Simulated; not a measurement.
## How basis sets differ on Ge2H6O ((H3Ge)2O)

The species is Ge2H6O (9 atoms), meant as a singlet with charge 0. Geometry: a GFN2-xTB relaxation, a rough one for these elements and not checked as a minimum.

```
atom    x (Å)    y (Å)    z (Å)
  Ge   1.5338  -0.0882   0.6688
   H   2.0547  -1.0962  -0.3158
   H   2.3343   1.1759   0.6662
   H   1.3965  -0.6822   2.0397
   O  -0.0555   0.4318   0.1920
  Ge  -1.5378   0.1109  -0.6583
   H  -1.2560   0.2314  -2.1279
   H  -2.0208  -1.2678  -0.3099
   H  -2.4491   1.1843  -0.1549
```

Quantity: the HOMO–LUMO gap, in eV. The values are calculated.

| level | kind | program | value (eV) | CPU time |
| --- | --- | --- | --- | --- |
| HF/STO-3G | Hartree–Fock | unnamed code | 18.40 | 2.6 s |
| HF/3-21G | Hartree–Fock | unnamed code | 15.05 | 2.7 s |
| HF/cc-pVDZ | Hartree–Fock | unnamed code | 15.01 | 16 s |
| HF/def2-SVP | Hartree–Fock | unnamed code | 15.15 | 13 s |

All-electron rows without a relativistic Hamiltonian named are non-relativistic. The values span 15.01 to 18.40 eV. A Hartree–Fock LUMO above zero doesn't converge with the basis: it sinks as sets grow more diffuse. Orbital gaps aren't excitation energies. CPU times are rough (shared hosts).

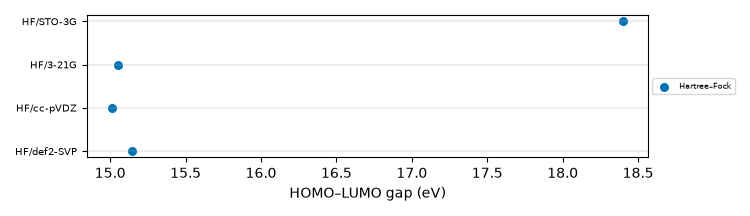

The values of the table, level by level.

Hardware for the timed runs behind this: one thread of Intel Xeon at 2.7 GHz. The machines were shared, and the program was a development build.
